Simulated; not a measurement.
## Run report: AcC, geometry relaxation (part 1 of 3)

The run: geometry relaxation of AcC (slab, 8 atoms in the cell). Method and program: DFT PBE, scalar-relativistic, plane waves, PAW, no spin polarisation.

It belongs to a series of runs on one base structure; here: (1 0 0) slab, atoms relaxed.

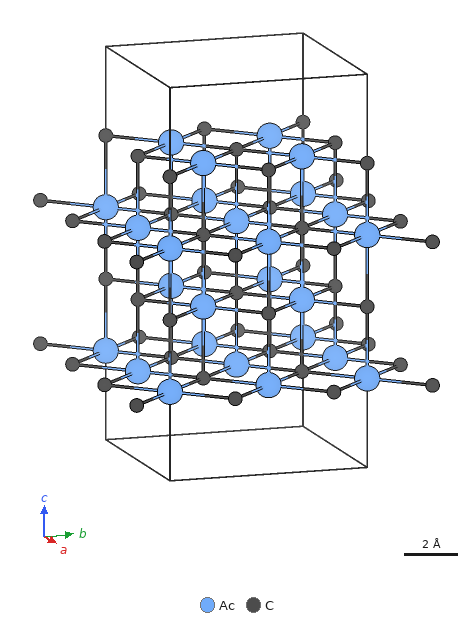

Figure 1. The structure as given in the input (ball-and-stick view of the 2 × 2 repeat of the cell, with the vacuum cut short, seen slightly off an axis; bonded neighbours outside the cell are drawn too). Near neighbours in the crystal (not all of them lie inside the picture): Ac has 5 C at 2.82 Å; C has 5 Ac at 2.82 Å; Ac has 6 C at 2.82 Å; C has 6 Ac at 2.82 Å.

**The input**
```yaml
crystal:
  lattice:
    - [3.9874582609, 0.0, 0.0]
    - [0.0, 3.9874582609, 0.0]
    - [0.0, 0.0, 23.458676328]
  atoms:
    - { symbol: Ac, position: [0.0, 0.0, 0.3197111335] }
    - { symbol: C, position: [0.5, 0.5, 0.3197111335] }
    - { symbol: Ac, position: [0.5, 0.5, 0.4399037112] }
    - { symbol: C, position: [0.0, 0.0, 0.4399037112] }
    - { symbol: Ac, position: [0.0, 0.0, 0.5600962888] }
    - { symbol: C, position: [0.5, 0.5, 0.5600962888] }
    - { symbol: Ac, position: [0.5, 0.5, 0.6802888665] }
    - { symbol: C, position: [0.0, 0.0, 0.6802888665] }
basis:
  ecutwfc: 600
  ecutrho_ratio: 5
kpoints:
  mp_grid: { grid: [9, 9, 1] }
hamiltonian:
  xc: pbe
scf:
  occupations: { method: gaussian, width: 0.1 }
output:
  forces: true
  eigenvalues: true
  write_density: true
  write_potential: true
  elf: true
  volumetric_format: npy
relax:
  adjacent_minimum: "off"
  f_tol: 0.02
  max_steps: 60
efield:
  axis: 3
  dipole_correction: true
  ramp_width: 0.04
```

Machine: 2 threads of Arm Neoverse V2, 24 GiB of memory available, shared host.

Run as:
```bash
dft run input.yaml --threads 2 --pin off --max-ram 4096MiB --backend cpu --events-out ev --progress --plain --runs-dir out
```

**What the program printed**
```
Engine: dft, aarch64-unknown-linux-gnu
Pseudopotentials: kind: paw
Pseudopotential: Ac, paw, valence charge 21, recommended cutoff 590 eV (normal), Ac.paw
Pseudopotential: C, paw, valence charge 4, recommended cutoff 420 eV (normal), C.paw
Functional definition: PBE
  parameter kappa = 0.804
  parameter beta = 0.06672455060314922
  exchange = pbe_x(kappa = kappa, mu = beta*pi^2/3)
  correlation = pbe_c(beta = beta)
Crystal: 8 atoms, lattice volume = 372.989 Å³
Basis set: ecut = 600 eV, 12341 PW (Γ), exchange–correlation on 72×72×432 points (8 copies of the dense FFT grid, shifted against one another)
Bands: 60, of which v1, the nominal top of the filled ones, is band 50 counted from 1 (49 counted from 0)
Symmetry: 8 space group operations
k-points: 15 of 81
Non-local potential: Ac, projectors of the file, l = 0: 3, l = 1: 3, l = 2: 3, l = 3: 3
Non-local potential: C, projectors of the file, l = 0: 2, l = 1: 2, l = 2: 1
PAW form: soft (Blöchl's): semilocal exchange-correlation on the pseudo side does not see the compensation charge
PAW one-centre angular grid: Ac, 590 points (default); XC on 64 Gauss nodes
PAW one-centre angular grid: C, 110 points (default); XC on 64 Gauss nodes
Initial density: superposition of atomic densities (neutral atoms: chi_scale 0, normalization atom)
Initial wavefunctions: pseudopotential atomic-orbital guess
Functional: x = pbe(κ = 0.804, μ = 0.2195149727645171), c = pbe(β = 0.06672455060314922)
SCF iter   1: F=—  HF=-65144.766006 eV  |F-HF|=—  |Δ(HF+E_count)|=         —  Δρ=6.62e-2  dr2=5.32e1  ethr=3.10e-3  p=0.000 e·Å  D=9.18e-14 V/Å  ΔV_dip=-0.00 eV  dr2_dipole=3.55e-6  V_vac-E_F(+/−)=9.02/9.02 eV  ⟨swp⟩=7.5  Hψ=3675  notcnv=0  defer=9
efield: sawtooth ramp at fractional position 0.9800 (placed from the atoms, in the widest stretch of the axis that holds none; the zero of the levels goes with the place), width 0.0400; the density the first Hamiltonian is built on has a dipole p = 0.000 e·Å; the dipole correction subtracts the counter field D = 9.18e-14 V/Å, which shifts the + side's vacuum level by -0.00 eV against the − side's; the planar-averaged density in the ramp window peaks in size at 6.9e-7 e/Å³
preconditioner: auto → LDOS  [metal: Δε(μ)=0.022 eV  Ē_g=10.891 eV  σ=0.100 eV  W_gap=0.12  n_scr=60 (ndim 8)  ℏωp=13.9 eV  f_vac=0.445  D(μ)=16.43/eV (n_scr^D=140)  β→1.0]
SCF iter   2: F=—  HF=-65137.774533 eV  |F-HF|=—  |Δ(HF+E_count)|=    6.99e0  Δρ=4.57e-2  dr2=1.13e1  ethr=3.10e-3  p=0.000 e·Å  D=2.65e-5 V/Å  ΔV_dip=-0.00 eV  dr2_dipole=6.25e-5  V_vac-E_F(+/−)=4.82/4.82 eV  ⟨swp⟩=4.5  Hψ=1828  notcnv=0  defer=44
SCF iter   3: F=—  HF=-65136.747063 eV  |F-HF|=—  |Δ(HF+E_count)|=    1.03e0  Δρ=1.39e-2  dr2=1.41e0  ethr=3.10e-3  p=-0.000 e·Å  D=-1.55e-5 V/Å  ΔV_dip=0.00 eV  dr2_dipole=6.97e-7  V_vac-E_F(+/−)=3.43/3.43 eV  ⟨swp⟩=4.6  Hψ=1643  notcnv=0  defer=43
SCF iter   4: F=—  HF=-65136.578943 eV  |F-HF|=—  |Δ(HF+E_count)|=   1.68e-1  Δρ=6.56e-3  dr2=3.90e-1  ethr=1.41e-3  p=0.000 e·Å  D=8.39e-6 V/Å  ΔV_dip=-0.00 eV  dr2_dipole=1.36e-7  V_vac-E_F(+/−)=3.27/3.27 eV  ⟨swp⟩=3.7  Hψ=1330  notcnv=0  defer=44
SCF iter   5: F=—  HF=-65136.536938 eV  |F-HF|=—  |Δ(HF+E_count)|=   4.20e-2  Δρ=2.43e-3  dr2=2.50e-2  ethr=3.90e-4  p=0.000 e·Å  D=3.30e-7 V/Å  ΔV_dip=-0.00 eV  dr2_dipole=9.19e-10  V_vac-E_F(+/−)=3.30/3.30 eV  ⟨swp⟩=2.7  Hψ=1313  notcnv=0  defer=43
SCF iter   6: F=—  HF=-65136.532988 eV  |F-HF|=—  |Δ(HF+E_count)|=   3.95e-3  Δρ=8.58e-4  dr2=3.57e-3  ethr=2.50e-5  p=0.000 e·Å  D=4.33e-6 V/Å  ΔV_dip=-0.00 eV  dr2_dipole=1.60e-8  V_vac-E_F(+/−)=3.33/3.33 eV  ⟨swp⟩=2.0  Hψ=1628  notcnv=0  defer=43
SCF iter   7: F=—  HF=-65136.532888 eV  |F-HF|=—  |Δ(HF+E_count)|=   1.00e-4  Δρ=1.58e-4  dr2=8.51e-5  ethr=3.57e-6  p=0.000 e·Å  D=1.36e-6 V/Å  ΔV_dip=-0.00 eV  dr2_dipole=2.21e-10  V_vac-E_F(+/−)=3.37/3.37 eV  ⟨swp⟩=2.0  Hψ=1635  notcnv=0  defer=43
SCF iter   8: F=—  HF=-65136.532935 eV  |F-HF|=—  |Δ(HF+E_count)|=   4.69e-5  Δρ=4.24e-5  dr2=1.21e-5  ethr=1.00e-8  p=0.000 e·Å  D=4.18e-7 V/Å  ΔV_dip=-0.00 eV  dr2_dipole=6.37e-12  V_vac-E_F(+/−)=3.37/3.37 eV  ⟨swp⟩=30.7  Hψ=11375  notcnv=0
iter 9 did not close the SCF: its close was put off until two iterations running show no level that it waits for move by more than its bar (scf_convergence_deferred on its scf_iter line)
SCF iter   9: F=-65136.532939 eV  HF=-65136.532940 eV  |F-HF|=1.47e-7  |Δ(HF+E_count)|=   4.39e-6  Δρ=1.03e-5  dr2=6.43e-7  ethr=1.00e-8  p=0.000 e·Å  D=7.26e-8 V/Å  ΔV_dip=-0.00 eV  dr2_dipole=3.34e-12  V_vac-E_F(+/−)=3.37/3.37 eV  ⟨swp⟩=16.3  Hψ=8831  notcnv=0
SCF iter  10: F=-65136.532940 eV  HF=-65136.532940 eV  |F-HF|=8.38e-9  |Δ(HF+E_count)|=   1.44e-7  Δρ=3.49e-6  dr2=5.21e-8  ethr=6.43e-10  p=0.000 e·Å  D=2.64e-8 V/Å  ΔV_dip=-0.00 eV  dr2_dipole=8.82e-14  V_vac-E_F(+/−)=3.37/3.37 eV  ⟨swp⟩=11.1  Hψ=7191  notcnv=0
SCF 1 converged in 10 iterations: F = -65136.532940 eV  dr2 = 5.21e-8
  greatest PAW one-centre occupation: 0.994 electrons in one spin orbital (limit 2), on the Ac atom at site 0 (counted from 0), in its partial waves of l = 2
relax step   1: F+E_penalty+E_count = -65136.53293971 eV  Δ(F+E_penalty+E_count) = +0.000e0 eV  max|allowed force component| = 4.620e-1 eV/Å  Δτ_max = 0.0000 Å  (10 SCF iters, dr2 threshold 1.00e-5 eV, accepted)
Initial density: handed on by an earlier stage of this run
Initial wavefunctions: those handed on with the density
iter 1 solved again at ethr=1.22e-3 eV; its pass at ethr=3.10e-3 eV (dr2=1.22e0 eV) is discarded
SCF iter   1: F=—  HF=-65136.786186 eV  |F-HF|=—  |Δ(HF+E_count)|=         —  Δρ=9.95e-3  dr2=1.28e0  ethr=1.22e-3  p=0.000 e·Å  D=2.64e-8 V/Å  ΔV_dip=-0.00 eV  dr2_dipole=4.32e-12  V_vac-E_F(+/−)=3.30/3.30 eV  ⟨swp⟩=1.0  Hψ=3735  notcnv=0  defer=24
efield: sawtooth ramp at fractional position 0.9800 (handed on by an earlier solve), width 0.0400; the density the first Hamiltonian is built on has a dipole p = 0.000 e·Å; the dipole correction subtracts the counter field D = 2.64e-8 V/Å, which shifts the + side's vacuum level by -0.00 eV against the − side's; the planar-averaged density in the ramp window peaks in size at 1.9e-6 e/Å³
preconditioner: auto → LDOS  [metal: Δε(μ)=0.024 eV  Ē_g=10.274 eV  σ=0.100 eV  W_gap=0.13  n_scr=60 (ndim 8)  ℏωp=13.9 eV  f_vac=0.460  D(μ)=11.00/eV (n_scr^D=88)  β→1.0]
SCF iter   2: F=—  HF=-65136.588555 eV  |F-HF|=—  |Δ(HF+E_count)|=   1.98e-1  Δρ=4.05e-3  dr2=8.16e-2  ethr=1.22e-3  p=-0.000 e·Å  D=-2.47e-6 V/Å  ΔV_dip=0.00 eV  dr2_dipole=1.97e-10  V_vac-E_F(+/−)=2.96/2.96 eV  ⟨swp⟩=3.0  Hψ=1210  notcnv=0  defer=24
SCF iter   3: F=—  HF=-65136.591527 eV  |F-HF|=—  |Δ(HF+E_count)|=   2.97e-3  Δρ=1.47e-3  dr2=1.75e-2  ethr=8.16e-5  p=-0.000 e·Å  D=-1.84e-6 V/Å  ΔV_dip=0.00 eV  dr2_dipole=2.96e-10  V_vac-E_F(+/−)=2.85/2.85 eV  ⟨swp⟩=2.0  Hψ=1141  notcnv=0  defer=25
SCF iter   4: F=—  HF=-65136.588788 eV  |F-HF|=—  |Δ(HF+E_count)|=   2.74e-3  Δρ=4.26e-4  dr2=1.15e-3  ethr=1.75e-5  p=-0.000 e·Å  D=-1.77e-6 V/Å  ΔV_dip=0.00 eV  dr2_dipole=2.74e-10  V_vac-E_F(+/−)=2.77/2.77 eV  ⟨swp⟩=2.1  Hψ=1291  notcnv=0  defer=25
SCF iter   5: F=—  HF=-65136.589078 eV  |F-HF|=—  |Δ(HF+E_count)|=   2.90e-4  Δρ=1.94e-4  dr2=1.37e-4  ethr=1.15e-6  p=-0.000 e·Å  D=-1.07e-6 V/Å  ΔV_dip=0.00 eV  dr2_dipole=1.66e-10  V_vac-E_F(+/−)=2.75/2.75 eV  ⟨swp⟩=2.0  Hψ=1626  notcnv=0  defer=35
SCF iter   6: F=-65136.589036 eV  HF=-65136.589039 eV  |F-HF|=2.70e-6  |Δ(HF+E_count)|=   3.84e-5  Δρ=3.54e-5  dr2=1.13e-5  ethr=1.33e-8  p=-0.000 e·Å  D=-7.15e-7 V/Å  ΔV_dip=0.00 eV  dr2_dipole=6.76e-11  V_vac-E_F(+/−)=2.75/2.75 eV  ⟨swp⟩=25.4  Hψ=9902  notcnv=0
SCF 2 converged in 6 iterations: F = -65136.589036 eV  dr2 = 1.13e-5
  greatest PAW one-centre occupation: 0.994 electrons in one spin orbital (limit 2), on the Ac atom at site 6 (counted from 0), in its partial waves of l = 2
relax step   2: F+E_penalty+E_count = -65136.58903643 eV  Δ(F+E_penalty+E_count) = -5.610e-2 eV  max|allowed force component| = 7.258e-1 eV/Å  Δτ_max = 0.1949 Å  (6 SCF iters, dr2 threshold 1.33e-5 eV, accepted)
SCF iter   1: F=—  HF=-65136.922777 eV  |F-HF|=—  |Δ(HF+E_count)|=         —  Δρ=1.63e-2  dr2=4.39e0  ethr=3.10e-3  p=-0.000 e·Å  D=-7.15e-7 V/Å  ΔV_dip=0.00 eV  dr2_dipole=2.13e-8  V_vac-E_F(+/−)=2.99/2.99 eV  ⟨swp⟩=7.1  Hψ=3123  notcnv=0  defer=26
efield: sawtooth ramp at fractional position 0.9800 (handed on by an earlier solve), width 0.0400; the density the first Hamiltonian is built on has a dipole p = -0.000 e·Å; the dipole correction subtracts the counter field D = -7.15e-7 V/Å, which shifts the + side's vacuum level by +0.00 eV against the − side's; the planar-averaged density in the ramp window peaks in size at 7.5e-6 e/Å³
preconditioner: auto → LDOS  [metal: Δε(μ)=0.078 eV  Ē_g=10.382 eV  σ=0.100 eV  W_gap=0.39  n_scr=60 (ndim 8)  ℏωp=13.9 eV  f_vac=0.478  D(μ)=10.18/eV (n_scr^D=60)  β→1.0]
SCF iter   2: F=—  HF=-65136.315791 eV  |F-HF|=—  |Δ(HF+E_count)|=   6.07e-1  Δρ=8.41e-3  dr2=1.87e-1  ethr=3.10e-3  p=-0.000 e·Å  D=-6.11e-6 V/Å  ΔV_dip=0.00 eV  dr2_dipole=6.11e-9  V_vac-E_F(+/−)=2.80/2.80 eV  ⟨swp⟩=3.0  Hψ=1433  notcnv=0  defer=47
SCF iter   3: F=—  HF=-65136.318729 eV  |F-HF|=—  |Δ(HF+E_count)|=   2.94e-3  Δρ=2.39e-3  dr2=5.34e-2  ethr=1.87e-4  p=-0.000 e·Å  D=-4.19e-7 V/Å  ΔV_dip=0.00 eV  dr2_dipole=2.65e-9  V_vac-E_F(+/−)=2.89/2.89 eV  ⟨swp⟩=2.0  Hψ=1618  notcnv=0  defer=47
SCF iter   4: F=—  HF=-65136.312286 eV  |F-HF|=—  |Δ(HF+E_count)|=   6.44e-3  Δρ=9.07e-4  dr2=4.63e-3  ethr=5.34e-5  p=-0.000 e·Å  D=-6.78e-7 V/Å  ΔV_dip=0.00 eV  dr2_dipole=5.75e-10  V_vac-E_F(+/−)=2.86/2.86 eV  ⟨swp⟩=2.0  Hψ=1416  notcnv=0  defer=47
SCF iter   5: F=—  HF=-65136.311660 eV  |F-HF|=—  |Δ(HF+E_count)|=   6.26e-4  Δρ=1.92e-4  dr2=3.02e-4  ethr=4.63e-6  p=-0.000 e·Å  D=-1.36e-7 V/Å  ΔV_dip=0.00 eV  dr2_dipole=2.62e-12  V_vac-E_F(+/−)=2.85/2.85 eV  ⟨swp⟩=3.0  Hψ=1692  notcnv=0  defer=47
SCF iter   6: F=—  HF=-65136.311662 eV  |F-HF|=—  |Δ(HF+E_count)|=   1.39e-6  Δρ=7.63e-5  dr2=4.33e-5  ethr=3.02e-7  p=-0.000 e·Å  D=-4.73e-9 V/Å  ΔV_dip=0.00 eV  dr2_dipole=2.14e-11  V_vac-E_F(+/−)=2.84/2.84 eV  ⟨swp⟩=2.0  Hψ=1076  notcnv=0  defer=47
SCF iter   7: F=-65136.311659 eV  HF=-65136.311660 eV  |F-HF|=9.08e-7  |Δ(HF+E_count)|=   1.79e-6  Δρ=1.45e-5  dr2=2.35e-6  ethr=3.29e-8  p=0.000 e·Å  D=3.29e-8 V/Å  ΔV_dip=-0.00 eV  dr2_dipole=9.12e-14  V_vac-E_F(+/−)=2.84/2.84 eV  ⟨swp⟩=24.5  Hψ=10433  notcnv=0
SCF 3 converged in 7 iterations: F = -65136.311659 eV  dr2 = 2.35e-6
  greatest PAW one-centre occupation: 0.994 electrons in one spin orbital (limit 2), on the Ac atom at site 4 (counted from 0), in its partial waves of l = 2
relax step   3: F+E_penalty+E_count = -65136.31165892 eV  Δ(F+E_penalty+E_count) = +2.774e-1 eV  max|allowed force component| = 1.691e0 eV/Å  Δτ_max = 0.1948 Å  (7 SCF iters, dr2 threshold 3.29e-5 eV, rejected (line search))
```

Run time: the PBE relaxation behind this (8 atoms in its input) took 4.1 min of wall time on 2 threads of Arm Neoverse V2. The machine was shared with other jobs. The program was a development build.
